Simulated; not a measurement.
# 2H-WTe₂ 3 layers, 2H (AA'): electron bands in an electric field

2H-WTe₂ 3 layers, 2H (AA'), with a = 3.503 Å in the plane. Calculated with the PBE functional (a plane-wave cutoff of 420 eV and 18 × 18 × 1 k-points). The field stands at right angles to the layer. Each panel has its zero at its own valence-band top.

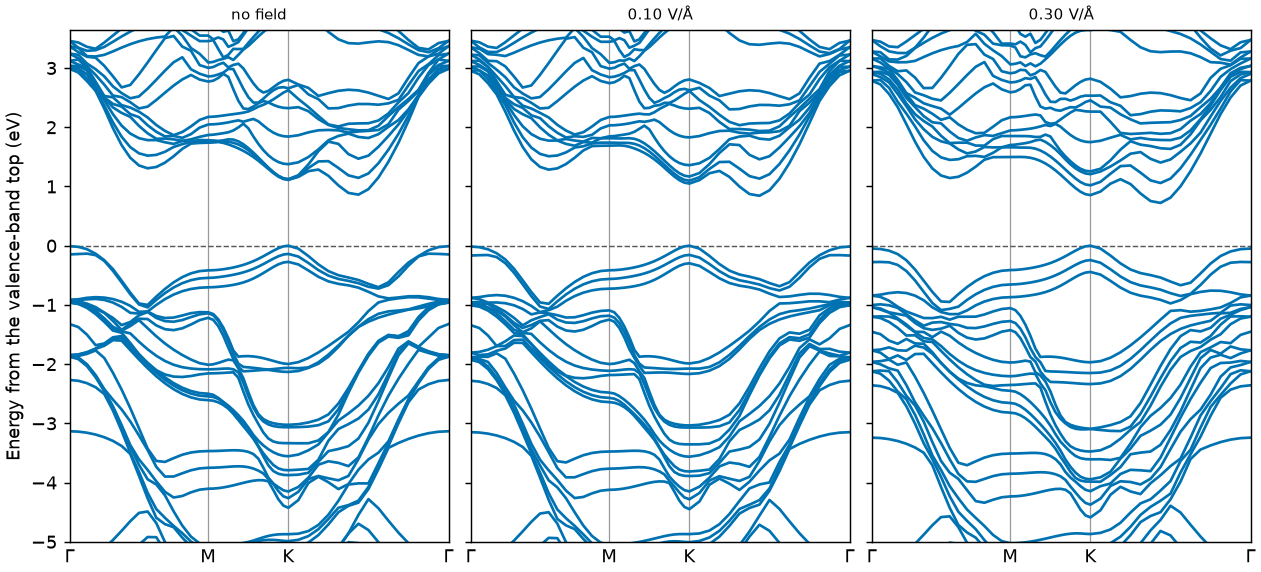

```
   field  gap on the path (eV)  smallest vertical gap (eV)  valence top                               conduction bottom
no field                  0.86                        1.11            K  between K and Γ (about 44 % of the way from K)
0.10 V/Å                  0.84                        1.05            K  between K and Γ (about 44 % of the way from K)
0.30 V/Å                  0.72                        0.85            K  between K and Γ (about 44 % of the way from K)
```

The gap on this path is largest with no field, 0.86 eV, and smallest with 0.30 V/Å, 0.72 eV. Spin–orbit coupling is left out.

Wall times of the underlying runs (PBE-D3(BJ), Te2W, 9 atoms, k-mesh 18×18×1, cutoff 420 eV), all on 4 threads of Intel Xeon Platinum 8375C at 2.90GHz (Ice Lake), shared host:

| run | runs | wall time |
| --- | --- | --- |
| SCF, bands and DOS | 1 | 48 s |
| SCF and bands | 2 | 47 s each |
